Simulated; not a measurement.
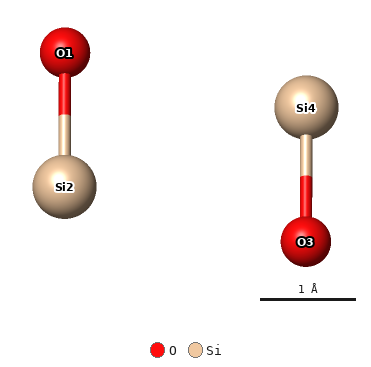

Fig. 1: The structure (ball-and-stick view, seen at a tilt; atoms are numbered from 1 in the order of the input). Bond lengths as drawn: O–Si 1.52 Å.

**Single-point calculation, with input and output: Si₂O₂**

The run: single-point calculation of Si₂O₂. Method and program: wB97X/6-31G*, RKS.

Input:
```yaml
crystal:
  periodic: [false, false, false]
  atoms:
    - {symbol: O, position_ang: [0.805430, -0.656840, 1.087850]}
    - {symbol: Si, position_ang: [1.060740, 0.792760, 0.722620]}
    - {symbol: O, position_ang: [-1.084870, 0.636390, -1.359380]}
    - {symbol: Si, position_ang: [-1.341070, -0.813090, -0.994160]}
basis:
  gaussian:
    orbitals: "6-31G*"
hamiltonian:
  xc: {name: wB97X}
```

Machine: 1 thread of Intel Xeon @ 2.70GHz, 189 GiB of memory available, shared host.

Launched with:
```bash
dft run input.yaml --threads 1 --pin off --max-ram 2610MiB --events-out events.jsonl --progress --plain --runs-dir runs
```

What the program printed:
```
Functional definition: wB97X
  name "wB97X"
  parameter omega = 0.3/bohr
  parameter cx = 0.157706
  parameter cx1 = 0.726479
  parameter cx2 = 1.04760
  parameter cx3 = -5.70635
  parameter cx4 = 13.2794
  parameter css1 = -4.33879
  parameter css2 = 18.2308
  parameter css3 = -31.7430
  parameter css4 = 17.2901
  parameter cos1 = 2.37031
  parameter cos2 = -11.3995
  parameter cos3 = 6.58405
  parameter cos4 = -3.78132
  exchange = spin_sum(e_x_unif_sr(omega)*poly(b97_u_x, 1 - cx, cx1, cx2, cx3, cx4)) + cx*exact_x_sr(omega)
      + exact_x_lr(omega)
  correlation = spin_sum(e_c_pw_same_spin*poly(b97_u_same, 1, css1, css2, css3, css4))
      + integral(e_c_pw_opposite_spin*poly(b97_u_opposite, 1, cos1, cos2, cos3, cos4))
584 factors; integrals over basis functions are off by at most 7.2e-4 eV
170 factors; integrals over basis functions are off by at most 3.8e-6 eV
mean field evaluation 1: about -19833.7339 eV, gradient 8.1e1 eV
mean field evaluation 2: about -19804.6142 eV, gradient 1.4e2 eV
mean field evaluation 4: about -19846.5422 eV, gradient 9.0e-1 eV
mean field evaluation 8: about -19846.6229 eV, gradient 8.4e-2 eV
mean field evaluation 16: about -19846.6229 eV, gradient 8.5e-5 eV
mean field -19846.62289511 eV, -729.3499388712 hartree, gradient 8.5e-5 eV, S^2 0.000000; 0 other end points of the search recorded, 0 dependent functions left out
reference -19846.62286719 eV, -729.3499378450 hartree; 22, 22 occupied and 46, 46 virtual orbitals, 584 factors
Total energy: -19846.62286719 eV, -729.3499378450 hartree
```

Key numbers:

| quantity | value |
| --- | --- |
| outcome | converged |
| total energy | −729.349938 hartree |
| basis functions | 68 |
| SCF solution under orbital rotations | stable |
| wall time | 4.8 s |
| peak memory | 0.16 GiB |
